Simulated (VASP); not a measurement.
# AlRh (slab): what the fields show

Input

```
ALGO = Fast
DIPOL = 0.5 0.5 0.500
EDIFF = 1E-6
ENCUT = 230
GGA = PS
IDIPOL = 3
ISIF = 2
ISMEAR = 1
KPAR = 2
LASPH = T
LCHARG = T
LDIPOL = T
LREAL = F
LVACPOTAV = T
LVHAR = T
LWAVE = F
NELM = 80
PREC = Accurate
SIGMA = 0.1
```

Launched as:

```sh
cat potpaw_PBE.64/Rh_pv/POTCAR potpaw_PBE.64/Al/POTCAR > POTCAR
mpirun -np 2 vasp_std > vasp.out
```

These are results of VASP, Kohn-Sham DFT of a periodic cell, PBEsol, VASP PAW PBE potentials, recommended, not measurements.

In a PAW calculation such maps are meaningful between the atoms, not at the nuclei.

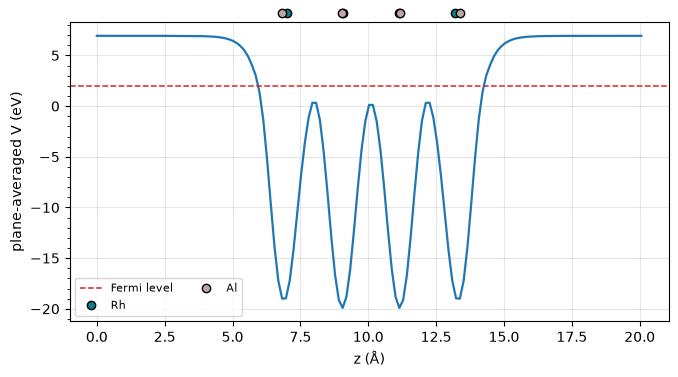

Figure 1. Plane average of the electrostatic potential energy of an electron across the slab. Circles mark the heights of the atoms.

Q: How far above the Fermi level of the calculation is the vacuum level?

A: 5.0 eV.

Q: What are the slab's thickness and the vacuum gap?

A: The outermost nuclei are 6.6 Å apart, in 4 atomic planes; the vacuum between periodic images is 13.6 Å wide.

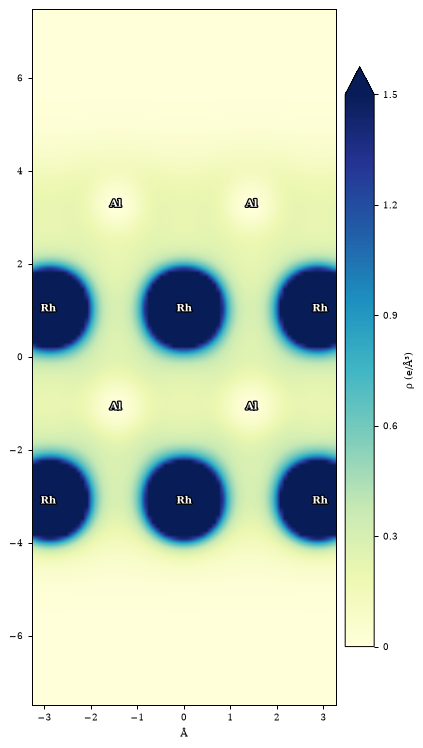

Figure 2. Valence charge density (pseudo) on the (010) plane of the calculation cell, a cut from vacuum to vacuum.

Q: What does the map show?

A: Atoms in the plane: Rh and Al.
Al–Rh (2.50 Å): the density is about 0.42 e/Å³ at the midpoint.
Al–Rh (2.57 Å): ρ at the midpoint is about 0.36 e/Å³.
Al–Rh (2.68 Å): the density is about 0.29 e/Å³ at the midpoint.
The density dies away to nearly zero in the vacuum.

Timing: the VASP run behind this took 61 s on 2 MPI ranks of AMD EPYC 7R13 (Zen 3). The host was shared with other jobs, which can slow a run.
